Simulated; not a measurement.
| atom | x (Å) | y (Å) | z (Å) |
| --- | --- | --- | --- |
| H | 1.4461 | -0.7362 | -0.4856 |
| C | 1.6383 | 0.1912 | 0.3293 |
| Ga | -0.1502 | 0.9581 | 0.5746 |
| C | -1.3560 | 0.1775 | 1.9312 |
| C | -0.7717 | 2.4219 | -0.5935 |
| C | 1.1922 | -1.8486 | -1.3816 |
| C | 0.0327 | -2.4325 | -1.1964 |
| H | 2.0795 | -0.3231 | 1.1838 |
| H | 2.3812 | 0.8122 | -0.1734 |
| H | -1.0640 | -0.8377 | 2.2075 |
| H | -2.3948 | 0.1687 | 1.5931 |
| H | -1.3206 | 0.7865 | 2.8408 |
| H | -1.3904 | 2.0021 | -1.3938 |
| H | 0.0536 | 2.9614 | -1.0609 |
| H | -1.3953 | 3.1337 | -0.0475 |
| H | 1.9721 | -2.0540 | -2.1057 |
| H | -0.3024 | -3.2671 | -1.8113 |
| H | -0.6504 | -2.1140 | -0.4107 |

A transition-state structure; geometry: PBE0-D4/def2-TZVP.

All numbers below come from UKS PBE0-D4/def2-TZVPP.

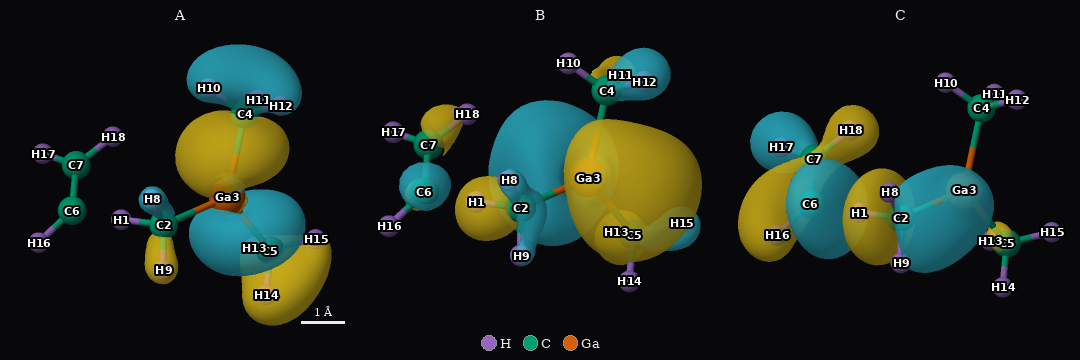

C₃H₉Ga···C₂H₃ (doublet). Three frontier orbitals at ±0.08 Å⁻³ᐟ² (yellow and cyan are the two phases), in no order.

Q: Order the three orbitals by energy and name them. All are α orbitals.

A: A is the HOMO−1 (α) (−7.44 eV). It lies mainly on C4 (about 30 %), C5 (about 25 %) and Ga3 (about 25 %). C is the HOMO (α) (−5.81 eV). It lies mainly on C6 (about 35 %), C2 (about 30 %), Ga3 (about 5 %), H1 (about 5 %) and C7 (about 5 %). B is the LUMO (α) (−0.33 eV). By Hirshfeld shares it lies mainly on Ga3 (about 60 %) and C2 (about 5 %).

Q: What is the gap between the highest occupied and lowest empty α orbitals?

A: 5.48 eV between the orbital energies.

Timing: the PBE0-D4/def2-TZVPP run behind this (18 atoms in its input) needed 9.5 s of wall time on one NVIDIA H100 GPU, with 4 threads of AMD EPYC 7R13. Command: `dft run in.yaml --threads 4 --pin off --events-out ev --progress --plain --max-ram 63488MiB --backend cuda --devices 0, --max-vram 37GiB`. The host and GPU were shared, so the time is rough. The program was a development build.
